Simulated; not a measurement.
## Geometry relaxation, with input and output: SiH₅ClO (part 1 of 2)

The run: geometry relaxation of SiH₅ClO. Method and program: RKS LDA/6-31G*.

The input holds or restrains some coordinates. It belongs to a series of runs on one base structure; here: pulled along the bonds that form and break, towards end B. Figures and captions count atoms from 1; the log counts them from 0 in places.

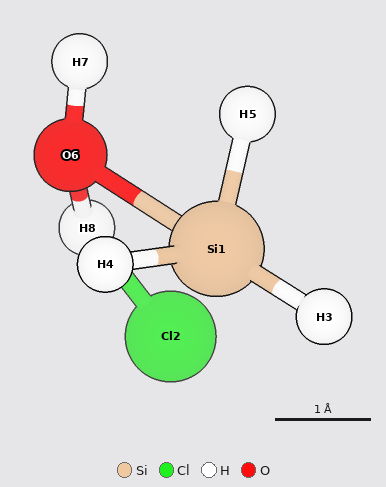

The input geometry (ball-and-stick view, seen at a tilt; atoms are numbered from 1 in the order of the input).

Key numbers:

- outcome: converged under the restraints of the input
- total energy: −22439.9934 eV
- mean-field energy: −22439.9934 eV
- largest force (length of the vector) at the end, held atoms and coordinates included: 0.763 eV/Å
- hardware: 1 thread of Arm Neoverse V1, 24 GiB of memory available, shared host
- wall time: 25 s
- peak memory: 0.12 GiB

The input:
```yaml
crystal:
  periodic: [false, false, false]
  atoms:
    - { symbol: Si, position_ang: [0.0, 0.0, 0.0] }
    - { symbol: Cl, position_ang: [0.0, 0.0, 2.48] }
    - { symbol: H, position_ang: [1.3768, 0.0, -0.4862] }
    - { symbol: H, position_ang: [-0.6877, 1.1914, -0.4862] }
    - { symbol: H, position_ang: [-0.6877, -1.1914, -0.4862] }
    - { symbol: O, position_ang: [-1.879, 0.0, 0.6243] }
    - { symbol: H, position_ang: [-2.4241, -0.6297, 0.053] }
    - { symbol: H, position_ang: [-1.3553, 0.0, 1.769] }
basis:
  gaussian: { orbitals: "6-31G*" }
hamiltonian:
  xc: lda
relax:
  f_tol: 0.15
  max_steps: 25
  restrain:
    - { distance: [0, 5], at: 1.68, k: 30.0 }
    - { distance: [7, 1], at: 1.37, k: 30.0 }
    - { distance: [0, 1], at: 3.33, k: 30.0 }
    - { distance: [7, 5], at: 2.21, k: 30.0 }
```

Command:
```bash
dft run input.yaml --threads 1 --pin off --max-ram 2048MiB --backend cpu --events-out ev --progress --plain --runs-dir out
```

Log:
```
The last accepted step is kept in [file] (removed where the run ends without a failure and the disk answers)
Engine: dft, aarch64-unknown-linux-gnu
Functional definition: SPW92
  exchange = slater_x
  correlation = pw_c
800 factors; their error is unknown
mean field evaluation 1: about -22432.5123 eV, gradient 5.3e1 eV
mean field evaluation 2: about -22357.2156 eV, gradient 1.6e2 eV
mean field evaluation 4: about -22437.5709 eV, gradient 8.8e0 eV
mean field evaluation 8: about -22437.7788 eV, gradient 1.9e-1 eV
mean field evaluation 16: about -22437.7286 eV, gradient 2.6e-5 eV
mean field -22437.72859393 eV, -824.5713169882 hartree, gradient 2.6e-5 eV, S^2 0.000000; 0 other end points of the search recorded, 0 dependent functions left out
the calculation of the forces begins
reference -22437.72862269 eV, -824.5713180450 hartree; 22, 22 occupied and 41, 41 virtual orbitals, 800 factors
relax step   1: F+E_penalty+E_count = -22437.72859393 eV  Δ(F+E_penalty+E_count) = +0.000e0 eV  max|allowed force component| = 2.325e0 eV/Å  E_restraint = 26.14524087 eV  max|allowed force component, restraints' pulls added| = 2.713e1 eV/Å  Δτ_max = 0.0000 Å  (25 SCF iters, accepted)
  distance Si 0 - O 5 = 1.9800 Å
  distance H 7 - Cl 1 = 1.5305 Å
  distance Si 0 - Cl 1 = 2.4800 Å
  distance H 7 - O 5 = 1.2588 Å
these checks for a lower state are left out or cut short: starts, cluster_reference, orbital_swaps, neighbouring_geometries, increment
800 factors; their error is unknown
mean field -22437.23908008 eV, -824.5533276860 hartree, gradient 1.4e-5 eV, S^2 0.000000; 0 other end points of the search recorded, 0 dependent functions left out
[... from here on the field's lines of each further geometry are left out, up to the last ...]
relax step   2: F+E_penalty+E_count = -22437.23908008 eV  Δ(F+E_penalty+E_count) = +4.895e-1 eV  max|allowed force component| = 2.604e0 eV/Å  E_restraint = 10.60493215 eV  max|allowed force component, restraints' pulls added| = 1.869e1 eV/Å  Δτ_max = 0.1950 Å  (31 SCF iters, accepted)
relax step   3: F+E_penalty+E_count = -22437.12403013 eV  Δ(F+E_penalty+E_count) = +1.150e-1 eV  max|allowed force component| = 2.560e0 eV/Å  E_restraint = 2.52799590 eV  max|allowed force component, restraints' pulls added| = 8.783e0 eV/Å  Δτ_max = 0.1947 Å  (31 SCF iters, accepted)
relax step   4: F+E_penalty+E_count = -22437.95446434 eV  Δ(F+E_penalty+E_count) = -8.304e-1 eV  max|allowed force component| = 1.374e0 eV/Å  E_restraint = 0.06283418 eV  max|allowed force component, restraints' pulls added| = 1.240e0 eV/Å  Δτ_max = 0.1927 Å  (30 SCF iters, accepted)
relax step   5: F+E_penalty+E_count = -22438.70189099 eV  Δ(F+E_penalty+E_count) = -7.474e-1 eV  max|allowed force component| = 1.268e0 eV/Å  E_restraint = 0.02174750 eV  max|allowed force component, restraints' pulls added| = 8.926e-1 eV/Å  Δτ_max = 0.1992 Å  (26 SCF iters, accepted)
relax step   6: F+E_penalty+E_count = -22439.22451459 eV  Δ(F+E_penalty+E_count) = -5.226e-1 eV  max|allowed force component| = 1.094e0 eV/Å  E_restraint = 0.01956531 eV  max|allowed force component, restraints' pulls added| = 7.301e-1 eV/Å  Δτ_max = 0.1950 Å  (27 SCF iters, accepted)
relax step   7: F+E_penalty+E_count = -22439.61010134 eV  Δ(F+E_penalty+E_count) = -3.856e-1 eV  max|allowed force component| = 9.254e-1 eV/Å  E_restraint = 0.01870651 eV  max|allowed force component, restraints' pulls added| = 6.239e-1 eV/Å  Δτ_max = 0.1949 Å  (25 SCF iters, accepted)
relax step   8: F+E_penalty+E_count = -22439.80931262 eV  Δ(F+E_penalty+E_count) = -1.992e-1 eV  max|allowed force component| = 8.749e-1 eV/Å  E_restraint = 0.01873438 eV  max|allowed force component, restraints' pulls added| = 3.993e-1 eV/Å  Δτ_max = 0.1948 Å  (25 SCF iters, accepted)
relax step   9: F+E_penalty+E_count = -22439.83488683 eV  Δ(F+E_penalty+E_count) = -2.557e-2 eV  max|allowed force component| = 9.077e-1 eV/Å  E_restraint = 0.01479223 eV  max|allowed force component, restraints' pulls added| = 3.176e-1 eV/Å  Δτ_max = 0.2000 Å  (25 SCF iters, accepted)
relax step  10: F+E_penalty+E_count = -22439.84829777 eV  Δ(F+E_penalty+E_count) = -1.341e-2 eV  max|allowed force component| = 1.108e0 eV/Å  E_restraint = 0.01374793 eV  max|allowed force component, restraints' pulls added| = 7.585e-1 eV/Å  Δτ_max = 0.1265 Å  (24 SCF iters, accepted)
relax step  11: F+E_penalty+E_count = -22439.87844828 eV  Δ(F+E_penalty+E_count) = -3.015e-2 eV  max|allowed force component| = 1.057e0 eV/Å  E_restraint = 0.01448707 eV  max|allowed force component, restraints' pulls added| = 6.346e-1 eV/Å  Δτ_max = 0.1469 Å  (25 SCF iters, accepted)
relax step  12: F+E_penalty+E_count = -22439.92564627 eV  Δ(F+E_penalty+E_count) = -4.720e-2 eV  max|allowed force component| = 9.134e-1 eV/Å  E_restraint = 0.01526207 eV  max|allowed force component, restraints' pulls added| = 3.296e-1 eV/Å  Δτ_max = 0.1959 Å  (24 SCF iters, accepted)
relax step  13: F+E_penalty+E_count = -22439.94654656 eV  Δ(F+E_penalty+E_count) = -2.090e-2 eV  max|allowed force component| = 1.198e0 eV/Å  E_restraint = 0.00858221 eV  max|allowed force component, restraints' pulls added| = 1.050e0 eV/Å  Δτ_max = 0.1950 Å  (25 SCF iters, accepted)
relax step  14: F+E_penalty+E_count = -22439.98785258 eV  Δ(F+E_penalty+E_count) = -4.131e-2 eV  max|allowed force component| = 7.847e-1 eV/Å  E_restraint = 0.01369102 eV  max|allowed force component, restraints' pulls added| = 3.326e-1 eV/Å  Δτ_max = 0.2000 Å  (25 SCF iters, accepted)
relax step  15: F+E_penalty+E_count = -22439.97963107 eV  Δ(F+E_penalty+E_count) = +8.222e-3 eV  max|allowed force component| = 7.125e-1 eV/Å  E_restraint = 0.01652891 eV  max|allowed force component, restraints' pulls added| = 6.117e-1 eV/Å  Δτ_max = 0.1211 Å  (25 SCF iters, rejected (line search))
relax step  16: F+E_penalty+E_count = -22439.99206818 eV  Δ(F+E_penalty+E_count) = -4.216e-3 eV  max|allowed force component| = 7.646e-1 eV/Å  E_restraint = 0.01452422 eV  max|allowed force component, restraints' pulls added| = 1.989e-1 eV/Å  Δτ_max = 0.0606 Å  (24 SCF iters, accepted)
the calculation of the forces begins
reference -22439.99338574 eV, -824.6545465521 hartree; 22, 22 occupied and 41, 41 virtual orbitals, 800 factors
relax step  17: F+E_penalty+E_count = -22439.99335500 eV  Δ(F+E_penalty+E_count) = -1.287e-3 eV  max|allowed force component| = 7.349e-1 eV/Å  E_restraint = 0.01479368 eV  max|allowed force component, restraints' pulls added| = 8.786e-2 eV/Å  Δτ_max = 0.0934 Å  (26 SCF iters, accepted)
```

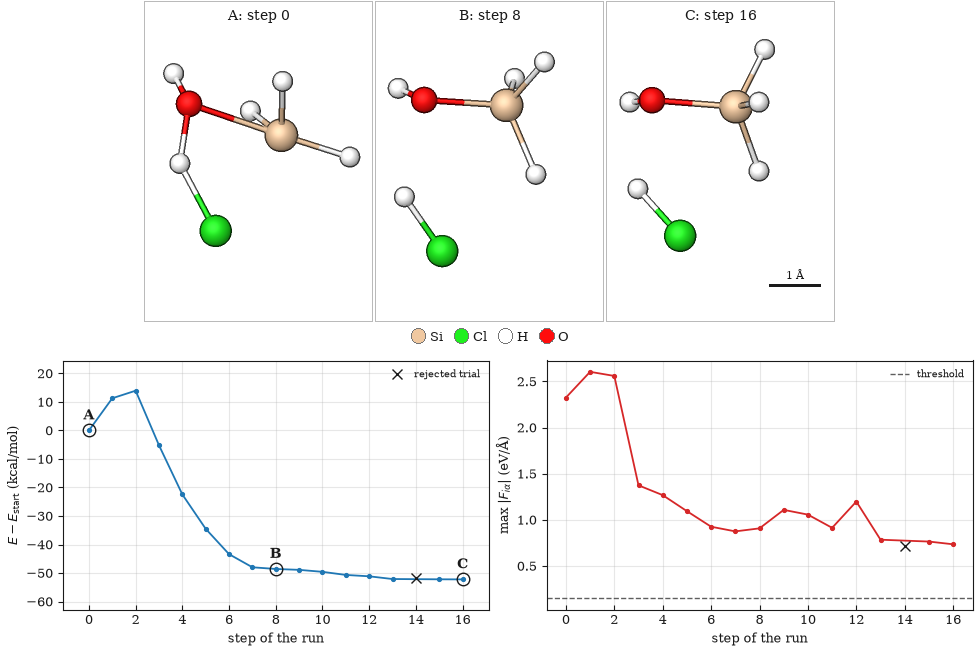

Frames of the restrained relaxation (ball-and-stick view, seen at a tilt) above the curves, on which the letters mark them (the first geometry is step 0 here and step 1 in the log).

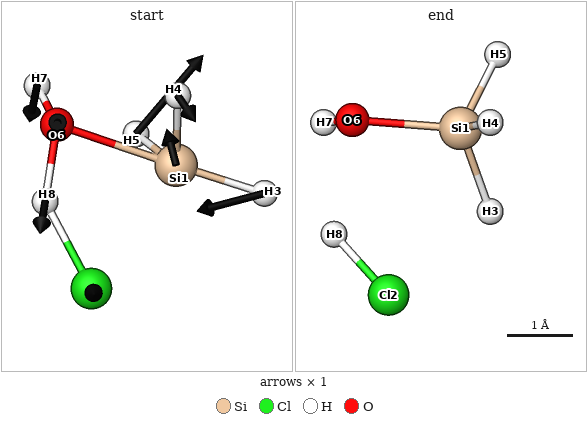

Before (left) and after (right) the restrained relaxation, at one scale (ball-and-stick view, seen at a tilt). The black arrows give the displacements, at true length. The atom that moves furthest after the best rigid fit is H5 (1.63 Å). By element the largest moves are H 1.63 Å, Cl 0.76 Å, Si 0.61 Å, O 0.47 Å. Distances before and after: O6–H8 1.259 → 2.200 Å, Si1–O6 1.980 → 1.679 Å, Cl2–H8 1.530 → 1.341 Å, Si1–H5 1.459 → 1.511 Å. Among the angles that change: H3–Si1–O6 178.9° → 112.8°, H5–Si1–O6 70.0° → 110.1°, H4–Si1–O6 70.0° → 104.9°. Over 16 geometry steps the energy falls by 52.2 kcal/mol. The largest force component goes from 2.3 to 0.73 eV/Å. The line search rejected the trial step at point 14 (counted from 0) and went back. (Atoms are counted from 1 in the order of the input.)

```
  distance Si 0 - O 5 = 1.6789 Å
  distance H 7 - Cl 1 = 1.3413 Å
  distance Si 0 - Cl 1 = 3.3382 Å
  distance H 7 - O 5 = 2.2003 Å
800 factors; their error is unknown
mean field -22439.99335500 eV, -824.6545454225 hartree, gradient 8.6e-6 eV, S^2 0.000000; 1 other end points of the search recorded, 0 dependent functions left out
the calculation of the forces begins
reference -22439.99338574 eV, -824.6545465521 hartree; 22, 22 occupied and 41, 41 virtual orbitals, 800 factors
Total energy: -22439.99338574 eV, -824.6545465521 hartree
Atom 0 at    -0.443270    -0.120882    -0.418811 Å, force    -0.017796     0.004738    -0.156457 eV/Å
Atom 1 at     0.091989     0.787021     2.748676 Å, force    -0.734944    -0.190082    -0.075391 eV/Å
Atom 2 at     0.684227    -0.941927     0.145545 Å, force    -0.032752     0.030529    -0.018173 eV/Å
Atom 3 at    -0.151196     1.340978    -0.310052 Å, force     0.012314    -0.057406    -0.041374 eV/Å
Atom 4 at    -0.614900    -0.510653    -1.868430 Å, force    -0.000077     0.025563     0.071098 eV/Å
Atom 5 at    -1.886123    -0.337249     0.411884 Å, force     0.156877     0.042037     0.290817 eV/Å
Atom 6 at    -2.209371    -1.259751     0.422314 Å, force    -0.026466     0.032266     0.008511 eV/Å
Atom 7 at    -1.128356     0.412763     2.336573 Å, force     0.642844     0.112354    -0.079031 eV/Å
Dipole moment:    -0.275452    -0.413686    -0.220758 e Å
```
